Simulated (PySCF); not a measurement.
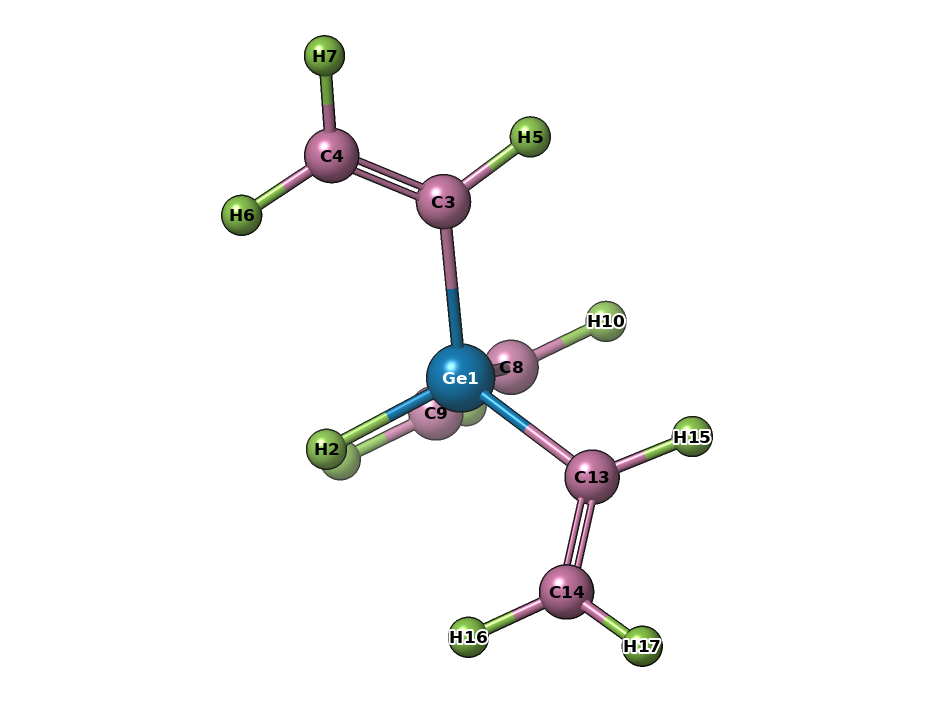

C8 lies behind Ge1. The molecule seen a little off the Ge1–C8 bond, Ge1 in front. Depth is shown by fading: the farther an atom, the more it takes the colour of the background. The computed structure is the end point of a PBE0-D3(BJ)/def2-SVP optimisation. No frequency run is at hand to confirm it as a minimum.

**What is the torsion angle C3–Ge1–C8–C9? The sign is positive where the front bond must turn clockwise to cover the back bond.**

−118°, anticlinal.

The PBE0-D3(BJ)/def2-SVP geometry optimisation behind this (17 atoms in its input) needed 5.4 min (wall time) on one thread of Intel Xeon at 2.5 GHz, with a peak memory of 0.65 GiB. The host was shared with other jobs.
